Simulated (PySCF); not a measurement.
Run report: BNH6, single-point calculation

System: BNH6.
Method: MP2/def2-TZVPP, RHF (PySCF 2.14.0).

The geometry was optimised with PBE0-D4/def2-TZVP.

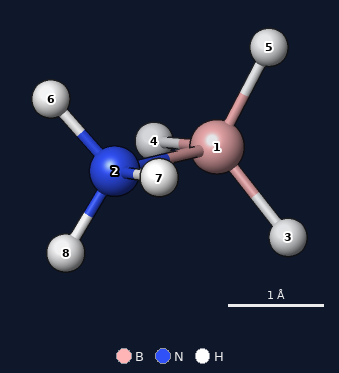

The input geometry (ball-and-stick view, seen at a tilt; atoms are numbered from 1 in the order of the input).

## Input (calc.py)
```python
# [BH3-][NH3+]
from pyscf import gto, scf, mp

mol = gto.Mole()
mol.atom = 'mol.xyz'
mol.basis = 'def2-tzvpp'
mol.max_memory = 1860
mol.spin = 0
mol.verbose = 3
mol.charge = 0
mol.build()

mf = scf.RHF(mol)
mf.conv_tol = 1e-10
mf.kernel()
if not mf.converged:
    mf = mf.newton().run(mf.mo_coeff, mf.mo_occ)

pt = mp.MP2(mf, frozen=2).run()
energy = pt.e_tot
print('E(%s) = %.9f' % ('MP2', energy))
```

## File mol.xyz
```
8

B     -0.213681     0.267658    -0.774837
N      0.215574    -0.241532     0.722419
H     -0.110627    -0.708442    -1.486312
H     -1.354701     0.661748    -0.663337
H      0.572882     1.147904    -1.050768
H      0.163638     0.519019     1.392236
H      1.165899    -0.597552     0.725777
H     -0.398277    -0.983489     1.042670
```

Machine: 1 thread of Arm Neoverse V1, 24 GiB of memory available, shared host.

Command:
```bash
OMP_NUM_THREADS=1 python calc.py
```

## Output
```
converged SCF energy = -82.6551136184684
E(RMP2) = -83.0220603920623  E_corr = -0.366946773593909
E(SCS-RMP2) = -83.0325480243211  E_corr = -0.377434405852788
E(MP2) = -83.022060392
```

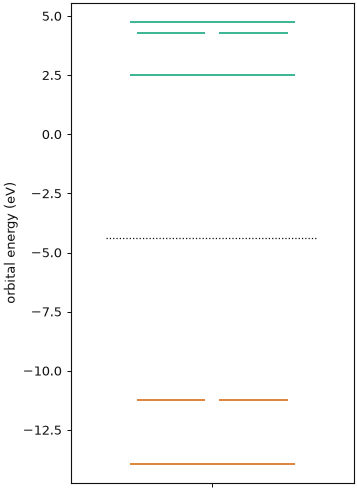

Orbital energies near the frontier (SCF reference); the dotted line parts filled from empty levels, and levels within 0.02 eV of each other stand side by side. Highest filled −11.23 eV, lowest empty 2.50 eV, 13.73 eV apart.

## Results in brief

```csv
quantity,value
outcome,converged
total energy,−83.022060 hartree
SCF energy,−82.655114 hartree
correlation energy,−0.366947 hartree
basis functions,146
HOMO of the SCF reference,−11.23 eV
LUMO of the SCF reference,2.50 eV
wall time,7.2 s
peak memory,0.63 GiB
```
